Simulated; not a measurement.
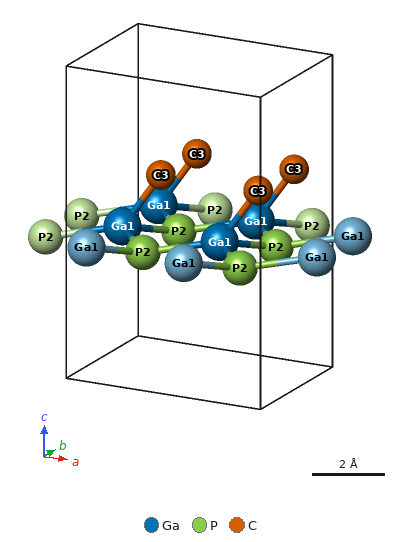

*The structure as given in the input (ball-and-stick view of the 2 × 2 repeat of the cell, with the vacuum cut short, seen slightly off an axis; neighbours outside the cell are drawn fainter; atoms are numbered from 1 in the order of the input).*

Near neighbours in the crystal (not all of them lie inside the picture): Ga has 1 C at 1.88 Å and 3 P at 2.28 Å; P has 3 Ga at 2.28 Å; C has 1 Ga at 1.88 Å.

**GaPC: single-point calculation (part 1 of 4)**

- system: GaPC (slab, 3 atoms in the cell)
- method: DFT, PBE, dispersion d3bj, plane waves, PAW, spin-polarised

Figures and captions count atoms from 1; the log counts them from 0 in places.

Input:
```yaml
crystal:
  lattice:
    - [3.8810982389, 0.0, 0.0]
    - [-1.9405491194, 3.3611296695, 0.0]
    - [0.0, 0.0, 15.8954033744]
  atoms:
    - { symbol: Ga, position: [0.3333333333, 0.6666666666, 0.2765204047] }
    - { symbol: P, position: [0.6666666667, 0.3333333333, 0.2516450766] }
    - { symbol: C, position: [0.6666666667, 0.8333333333, 0.3715510838], spin: 2.0 }
basis:
  ecutwfc: 420
kpoints:
  mp_grid: { grid: [7, 7, 1] }
hamiltonian:
  xc: pbe
  dispersion: d3bj
scf:
  occupations: { method: gaussian, width: 0.05 }
  mixing: { algorithm: anderson, beta: 0.05 }
  algorithm: density_mixing
output:
  forces: true
  eigenvalues: true
magnetization:
  spin_polarized: true
efield:
  axis: 3
  dipole_correction: true
  ramp_width: 0.04
```

Run on 1 thread of Intel Xeon (Granite Rapids), 32 GiB of memory available, shared host.

Run as:
```bash
dft run input.yaml --threads 1 --pin off --max-ram 3072MiB --backend cpu --events-out ev --progress --plain --runs-dir out
```

The program's output:
```
Engine: dft, x86_64-unknown-linux-gnu
Pseudopotentials: kind: paw
Pseudopotential: Ga, paw, valence charge 13, recommended cutoff 420 eV (normal), Ga.paw
Pseudopotential: P, paw, valence charge 5, recommended cutoff 420 eV (normal), P.paw
Pseudopotential: C, paw, valence charge 4, recommended cutoff 420 eV (normal), C.paw
Functional definition: PBE
  parameter kappa = 0.804
  parameter beta = 0.06672455060314922
  exchange = pbe_x(kappa = kappa, mu = beta*pi^2/3)
  correlation = pbe_c(beta = beta)
Crystal: 3 atoms, lattice volume = 207.354 Å³
Basis set: ecut = 420 eV, 4097 PW (Γ), exchange–correlation on 54×54×216 points (8 copies of the dense FFT grid, shifted against one another)
Bands: 16, of which v1, the nominal top of the filled ones, is band 11 counted from 1 (10 counted from 0)
Symmetry: 2 space group operations
k-points: 16 of 49 (time reversal used)
Non-local potential: Ga, projectors of the file, l = 0: 2, l = 1: 2, l = 2: 3, l = 3: 1
Non-local potential: P, projectors of the file, l = 0: 2, l = 1: 2, l = 2: 2
Non-local potential: C, projectors of the file, l = 0: 2, l = 1: 2, l = 2: 1
PAW form: soft (Blöchl's): semilocal exchange-correlation on the pseudo side does not see the compensation charge
PAW one-centre angular grid: Ga, 590 points (default); XC on 64 Gauss nodes
PAW one-centre angular grid: P, 110 points (default); XC on 64 Gauss nodes
PAW one-centre angular grid: C, 110 points (default); XC on 64 Gauss nodes
Initial density: superposition of atomic densities (neutral atoms: chi_scale 0, normalization atom)
Starting moments: Σ|m| = 2 μB on 1 of 3 sites
Initial wavefunctions: pseudopotential atomic-orbital guess
Functional: x = pbe(κ = 0.804, μ = 0.2195149727645171), c = pbe(β = 0.06672455060314922)
```

Cost: the run behind this (3 atoms in its input) took 37 s of wall time on one thread of Intel Xeon 6975P-C (Granite Rapids). The machine was shared, and the program was a development build.
